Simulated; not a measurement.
## Run report: Og, atomic calculation

- system: atomic oganesson (Og) in the configuration [Rn] 5f14 6d10 7s2 7p6.
- method: non-relativistic Kohn-Sham, exchange-only PBE, spin-polarised, spherical densities, point nucleus (the in-house radial solver)

**Summary**

```
                       quantity                      value
                        outcome                  converged
                   total energy        −46321.9909 hartree
                 kinetic energy         46321.9909 hartree
        electron–nucleus energy       −109607.7595 hartree
                 Hartree energy         17607.1574 hartree
    exchange–correlation energy        −643.379636 hartree
radius at density 0.001 e/bohr³                  4.97 bohr
                 SCF iterations                         13
                       hardware  1 CPU thread, shared host
                      wall time                     0.53 s
```

**Remarks**

Relativity is left out, which matters for an atom this heavy.

**Input file**
```
Z 118
configuration [Rn] 5f14 6d10 7s2 7p6
relativity non-relativistic
functional pbe,
spin polarised
nucleus point
```

Energies in input and log are in hartree, lengths in bohr.

**Output**
```
1s      1   1.0000       -6190.03508016
2s      1   1.0000       -1130.18891717
2p      1   3.0000       -1102.17424295
3s      1   1.0000        -310.79548204
3p      1   3.0000        -296.33109627
3d      1   5.0000        -269.27581496
4s      1   1.0000         -91.11353724
4p      1   3.0000         -83.87221193
4d      1   5.0000         -70.23314825
4f      1   7.0000         -50.96041267
5s      1   1.0000         -24.15164454
5p      1   3.0000         -20.87999029
5d      1   5.0000         -14.87970471
5f      1   7.0000          -7.01374763
6s      1   1.0000          -4.82277882
6p      1   3.0000          -3.62300161
6d      1   5.0000          -1.62098343
7s      1   1.0000          -0.51066607
7p      1   3.0000          -0.23488775
1s      2   1.0000       -6190.03508016
2s      2   1.0000       -1130.18891717
2p      2   3.0000       -1102.17424295
3s      2   1.0000        -310.79548204
3p      2   3.0000        -296.33109627
3d      2   5.0000        -269.27581496
4s      2   1.0000         -91.11353724
4p      2   3.0000         -83.87221193
4d      2   5.0000         -70.23314825
4f      2   7.0000         -50.96041267
5s      2   1.0000         -24.15164454
5p      2   3.0000         -20.87999029
5d      2   5.0000         -14.87970471
5f      2   7.0000          -7.01374763
6s      2   1.0000          -4.82277882
6p      2   3.0000          -3.62300161
6d      2   5.0000          -1.62098343
7s      2   1.0000          -0.51066607
7p      2   3.0000          -0.23488775
Etot -46321.9908592932
Ekin 46321.990850301
Encl -109607.75949480048
Eh 17607.15742104308
Exc -643.3796358367913
err 7.059683223906077e-09
it 13
```

**Slater integrals of the outer shells (hartree)**

```tsv
integral	value
F0(7p,7p)	0.3181
F2(7p,7p)	0.1728
F0(7p,7s)	0.3445
G1(7p,7s)	0.2297
F0(7p,6d)	0.3940
F2(7p,6d)	0.1222
G1(7p,6d)	0.0330
G3(7p,6d)	0.0314
```

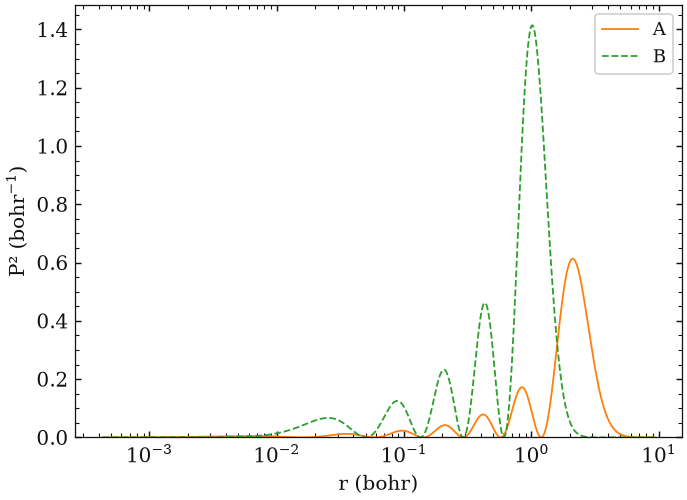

*The radial probability densities P² of 7s and 6p.*

A is 7s; B is 6p. 6p: outer maximum at 1.01 bohr, ⟨r⟩ = 1.08 bohr, 4 nodes, eigenvalue −98.6 eV; 7s: outer maximum at 2.11 bohr, ⟨r⟩ = 2.37 bohr, 6 nodes, eigenvalue −13.9 eV.

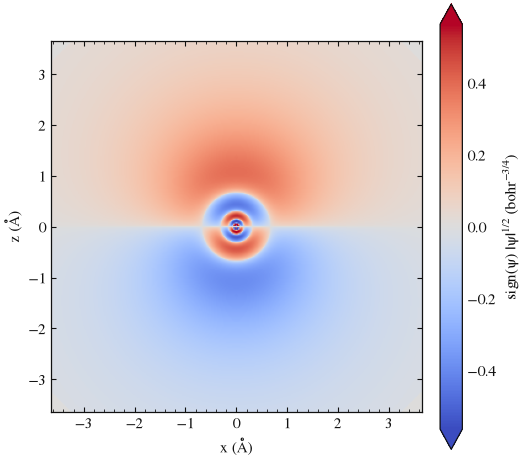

*The 7p(z) orbital. The radial function comes from the spherical calculation and is multiplied by a real spherical harmonic; the overall sign is chosen so that the largest lobe of P(r) is positive. In the xz plane through the nucleus, the colour gives the signed square root of ψ. (1 bohr = 0.529 Å.)*

It has the nodal plane xy and 5 radial nodes, at r = 0.0499, 0.134, 0.289, 0.587 and 1.28 bohr. The outermost maximum of P² lies at 2.40 bohr, ⟨r⟩ = 2.84 bohr, 90 % of the charge lies within 4.19 bohr, and the eigenvalue is −6.39 eV, with 6 electrons in the shell.
